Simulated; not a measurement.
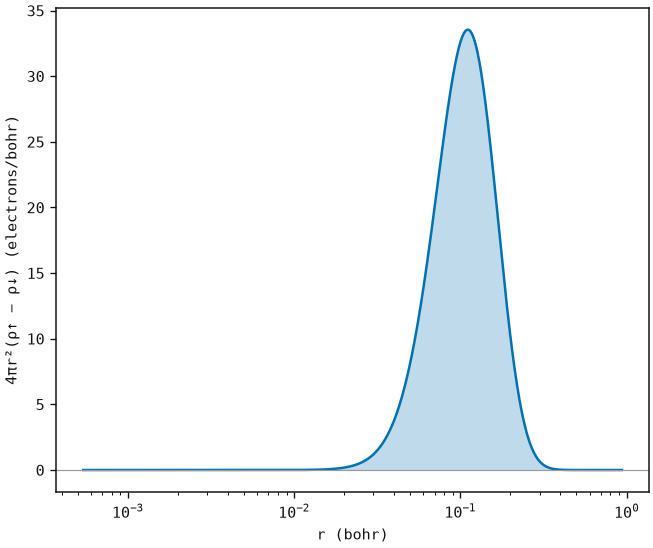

System: Np⁶⁹⁺ (Z = 93, 24 electrons), configuration [Ar] 3d6 (high spin). Computed with the in-house radial solver: non-relativistic Kohn-Sham, PBE, spin-polarised, spherical densities, point nucleus.

```
Z 93
configuration [Ar] 3d6 4s0 4p0
relativity non-relativistic
functional pbe,pbe
spin polarised
nucleus point
```

The plot shows the radial spin density.

Q: What does the plot show?

Answer: The curve integrates to 4 unpaired electrons, held by 3d (+4). Its largest value, 33.5 electrons/bohr, lies near r = 0.11 bohr. Regions of the opposite sign are negligible. At the nucleus the spin density is −19.2 bohr⁻³.

The run behind this needed 0.12 s of wall time on one thread (processor not recorded).
